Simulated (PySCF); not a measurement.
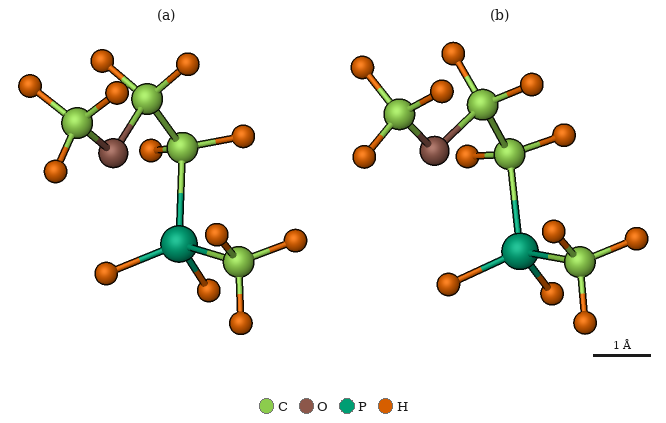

The structure of C₄H₁₂OP (charge +1) before (left) and after (right) a relaxation, at one scale.

Style: ball-and-stick. Shown from a free direction.

The start comes from GFN2-xTB. Its atoms were then displaced at random by about 0.01 Å.

Level of theory: PySCF, PBE0-D3(BJ)/def2-SVP geometry optimisation, gas phase. 

Question: What changed between the two?

Answer: The atom that moves furthest after the best rigid fit is an H atom (0.50 Å). By element the largest moves are H 0.50 Å, C 0.25 Å, P 0.23 Å, O 0.22 Å. Among the contacts that change: O–P 2.284 → 2.677 Å, C–H 1.056 → 1.104 Å, C–O 1.452 → 1.412 Å, C–P 1.852 → 1.813 Å. Bond angles that change, for instance: C–C–P 103.1° → 109.0°, C–P–H 103.6° → 108.2°, H–P–H 100.9° → 104.9°. Among other motions, groups turn about C–C by about 25°. Over 11 geometry steps the energy falls by 29.3 kJ/mol.

Timing: the PBE0-D3(BJ)/def2-SVP geometry optimisation behind this (18 atoms in its input) took 1.7 min (wall time) on one thread of Arm Neoverse V1, with a peak memory of 0.6 GiB. The host was shared, so the time is rough.
